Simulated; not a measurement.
# C5H5AlCl3N (Al(py)Cl3): what the fields show

Input

```
crystal:
  periodic: [false, false, false]
  atoms:
    - {symbol: Al, position_ang: [0.012428, -0.010796, -2.548669]}
    - {symbol: N, position_ang: [0.033918, -0.050365, -0.536709]}
    - {symbol: C, position_ang: [1.050510, 0.524262, 0.146813]}
    - {symbol: C, position_ang: [1.047690, 0.595799, 1.541856]}
    - {symbol: C, position_ang: [-0.036638, 0.053070, 2.246508]}
    - {symbol: C, position_ang: [-1.080720, -0.550765, 1.530581]}
    - {symbol: C, position_ang: [-1.010236, -0.587259, 0.136141]}
    - {symbol: H, position_ang: [1.875341, 0.913518, -0.470533]}
    - {symbol: H, position_ang: [1.890973, 1.070219, 2.062473]}
    - {symbol: H, position_ang: [-0.065777, 0.096217, 3.345786]}
    - {symbol: H, position_ang: [-1.945063, -0.996316, 2.042245]}
    - {symbol: H, position_ang: [-1.783077, -1.062354, -0.487990]}
    - {symbol: Cl, position_ang: [2.099671, 0.023714, -3.018517]}
    - {symbol: Cl, position_ang: [-1.042582, 1.791519, -2.976433]}
    - {symbol: Cl, position_ang: [-1.046419, -1.810463, -3.013534]}
basis:
  gaussian: {orbitals: def2-TZVP, initial_orbitals: start.molden}
hamiltonian: {xc: pbe0, dispersion: d4}
scf: {omitted_lower_state_checks: [starts]}
output: {orbitals: {seedname: orbitals}}
```

Command:

```sh
dft run in.yaml --threads 2 --pin off --events-out ev --progress --plain --max-ram 32768MiB --backend cuda --devices 0, --max-vram 18GiB
```

Geometry: PBE-D4/def2-SVP.

All numbers below come from an electronic-structure code, RKS PBE0-D4/def2-TZVP.

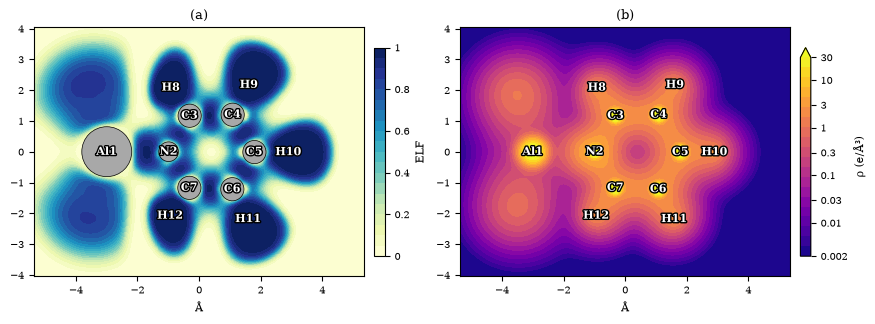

Figure 1. (a) ELF; (b) electron density on the plane of atoms C7, C6 and H11. Grey discs cover the atomic cores in the ELF map.

**Describe what can be read from this map.**

- The section cuts through Al, N, C and H sites.
- C–N (1.35 Å): the density is about 2.4 e/Å³ at the midpoint; the ELF peaks at about 0.90 between the atoms: localised, covalent bonding.
- C–C (1.40 Å): the density is about 2.1 e/Å³ at the midpoint; the ELF peaks at about 0.95 between the atoms: a covalent bond.
- Al–N (2.01 Å): ρ at the midpoint is about 0.56 e/Å³; the ELF peaks at about 0.95 in the valence shell of N, 0.8 Å from its nucleus, and is about 0.80 at the midpoint.
- C–H (1.10 Å): ρ is about 2 e/Å³ halfway; the ELF climbs to about 1 towards the hydrogen, as it does in any bond to H: an ordinary covalent bond to hydrogen.
- The ELF also peaks beside Cl15 and Cl13, away from the bonds: lone-pair regions.

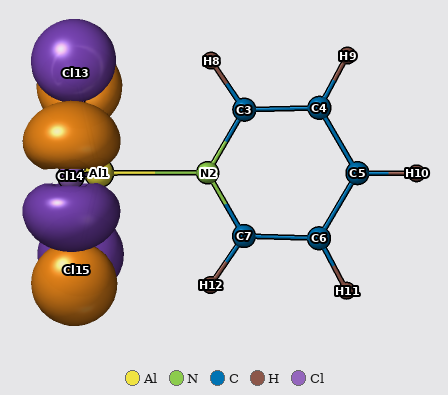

Figure 2. The HOMO at ±0.15 Å⁻³ᐟ² (orange and purple are the two phases), seen across its widest extent.

**Where does this orbital lie, and at what energy?**

By Hirshfeld shares it lies mainly on Cl14 (about 40 %), Cl13 (about 25 %) and Cl15 (about 25 %); largely a combination of lone pairs on Cl14, Cl13 and Cl15. Its energy is −8.25 eV.

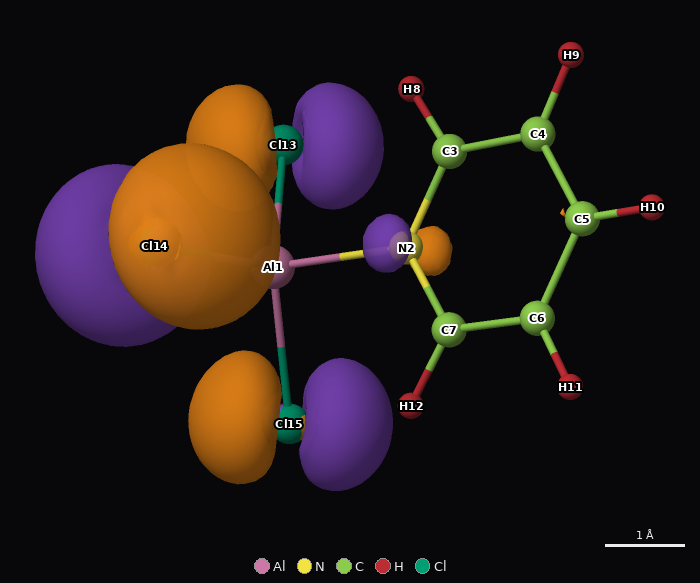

Figure 3. The HOMO−1 at ±0.1 Å⁻³ᐟ² (orange and purple are the two phases), seen at a tilt.

**Describe this orbital and give its energy.**

By Hirshfeld shares it lies mainly on Cl14 (about 65 %), Cl13 (about 10 %) and Cl15 (about 10 %); largely a lone pair of Cl14. Its energy is −8.51 eV.

Timing: the PBE0-D4/def2-TZVP single point behind this (15 atoms in its input) needed 3.7 s of wall time on one NVIDIA H100 GPU, with 2 threads of AMD EPYC 7R13. The host and GPU were shared, and the program was a development build.
